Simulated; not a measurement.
# MP2/6-31G(d) (spherical functions) run of [C3H5O2]− (SMILES CCC(=O)[O-])

Aim: the vertical singlet–triplet gap of [C3H5O2]− at MP2/6-31G* (spherical functions), from 2 runs. 

The calculation is run with an electronic-structure code.

2 further runs of the same task are left out: 2 set aside as unsound or not needed. Runs told in other sessions of the task aren't counted.

## (1) The system as given

The species is [C3H5O2]− (10 atoms), meant as a singlet with charge -1. As SMILES, `CCC(=O)[O-]`. The shape is that of a PBE0-D4/def2-TZVPD optimisation. This is one conformer, not always the lowest.

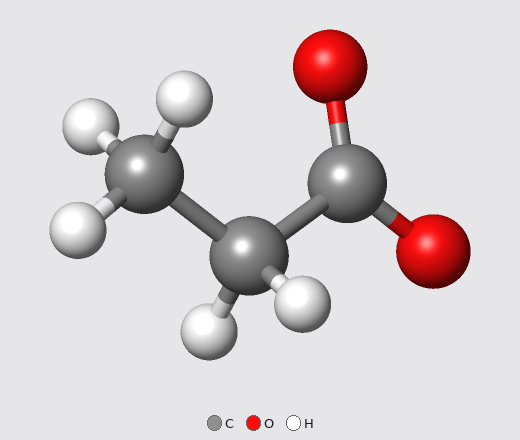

The structure, seen from a chosen angle (carbon grey, oxygen red, hydrogen white).

## (2) A single-point energy at MP2/6-31G(d) (spherical functions)

Input file in.yaml:

```yaml
basis:
  gaussian:
    orbitals: 6-31G_st_-spherical.json
crystal:
  periodic: [false, false, false]
  atoms:
    - {symbol: C, position_ang: [-0.904030, -0.503750, 0.589360]}
    - {symbol: C, position_ang: [0.519110, -0.187250, 0.169870]}
    - {symbol: C, position_ang: [0.655660, 0.868570, -0.963710]}
    - {symbol: O, position_ang: [1.832250, 1.125230, -1.295700]}
    - {symbol: O, position_ang: [-0.407240, 1.342050, -1.417300]}
    - {symbol: H, position_ang: [-1.412780, 0.398650, 0.936860]}
    - {symbol: H, position_ang: [-1.482320, -0.874440, -0.260340]}
    - {symbol: H, position_ang: [-0.938970, -1.254600, 1.390110]}
    - {symbol: H, position_ang: [1.103910, 0.178550, 1.022160]}
    - {symbol: H, position_ang: [1.034400, -1.093030, -0.171310]}
total_charge: -1
correlation:
  method: mp2
  frozen_orbitals: {C: 1, H: 0, O: 1}
accuracy: high
```

The basis set 6-31G* is read from a file made from the Basis Set Exchange's data (not shown).

Started as:

```sh
$ dft run in.yaml --threads 1 --pin off --max-ram 3480MiB --events-out events.jsonl --progress --plain --runs-dir runs
```

Log:

```text
Warning: RAYON_NUM_THREADS=1 ignored (pool sized by the plan → 1); use --threads N
Functional definition: HF
  name "HF"
  exchange = exact_x
  correlation = 0
1932 factors; integrals over basis functions are off by at most 3.1e-9 eV
mean field evaluation 1: about -7241.4750 eV, gradient 4.2e1 eV
mean field evaluation 2: about -7241.5737 eV, gradient 4.2e1 eV
mean field evaluation 4: about -7245.2544 eV, gradient 3.7e0 eV
mean field evaluation 8: about -7245.2997 eV, gradient 1.9e-1 eV
mean field evaluation 16: about -7245.2998 eV, gradient 2.0e-8 eV
mean field -7245.29983670 eV, -266.2598579582 hartree, gradient 2.0e-8 eV, S^2 0.000000; 0 other end points of the search recorded, 0 dependent functions left out
5 core orbitals not correlated: weight in the atoms' cores, before any rotation towards them, 1.000 or more for the frozen orbitals, at most 0.000 for the correlated occupied ones
reference -7245.29983670 eV, -266.2598579582 hartree; 15, 15 occupied and 60, 60 virtual orbitals, 1932 factors
second order -20.06706363 eV of doubles, -0.00000000 eV of singles
Total energy: -7265.36690033 eV, -266.9973089447 hartree
```

Wall time 2.2 s (1 thread of Arm Neoverse V2, shared host); peak memory 0.21 GiB.

## (3) The triplet at the same level

Edit in.yaml of step 2 so:

```diff
@@ -1,4 +1 @@
-basis:
-  gaussian:
-    orbitals: 6-31G_st_-spherical.json
 crystal:
@@ -16,3 +13,7 @@
     - {symbol: H, position_ang: [1.034400, -1.093030, -0.171310]}
+basis:
+  gaussian:
+    orbitals: 6-31G_st_-spherical.json
 total_charge: -1
+accuracy: high
 correlation:
@@ -20,2 +21,4 @@
   frozen_orbitals: {C: 1, H: 0, O: 1}
-accuracy: high
+magnetization:
+  spin_polarized: true
+  initial_magnetization: 2
```

The basis set 6-31G* is read from a file made from the Basis Set Exchange's data (not shown).

Started as:

```sh
$ dft run in.yaml --threads 1 --pin off --max-ram 3480MiB --events-out events.jsonl --progress --plain --runs-dir runs
```

Log, shortened:

```text
Warning: RAYON_NUM_THREADS=1 ignored (pool sized by the plan → 1); use --threads N
[... 2 set-up lines as earlier in the session ...]
[...]
1932 factors; integrals over basis functions are off by at most 3.1e-9 eV
[...]
mean field -7240.19808590 eV, -266.0723720742 hartree, gradient 2.7e-8 eV, S^2 2.024566; 10 other end points of the search recorded, 0 dependent functions left out
5 core orbitals not correlated: weight in the atoms' cores, before any rotation towards them, 1.000 or more for the frozen orbitals, at most 0.000 for the correlated occupied ones
reference -7240.19808590 eV, -266.0723720742 hartree; 16, 14 occupied and 59, 61 virtual orbitals, 1932 factors
second order -18.65938695 eV of doubles, -0.00000000 eV of singles
Total energy: -7258.85747285 eV, -266.7580918969 hartree
```

It took 9.6 s on 1 thread of Arm Neoverse V2, shared host; peak memory 0.36 GiB.

## (4) What came out

At MP2/6-31G* (spherical functions), 5 core orbitals frozen:

| quantity | value |
| --- | --- |
| singlet: total energy | -266.99731 Eh |
| singlet: correlation energy (5 core orbitals frozen) | -737.5 mEh |
| triplet: total energy | -266.75809 Eh |
| triplet: correlation energy (5 core orbitals frozen) | -685.7 mEh |
| triplet: ⟨S²⟩ of the reference determinant | 2.025 |
| vertical energy of the triplet above the singlet | 6.509 eV |

In words: At this shape the triplet lies 6.51 eV (150 kcal/mol) above the singlet. For an anion a state so high probably lies above electron detachment.
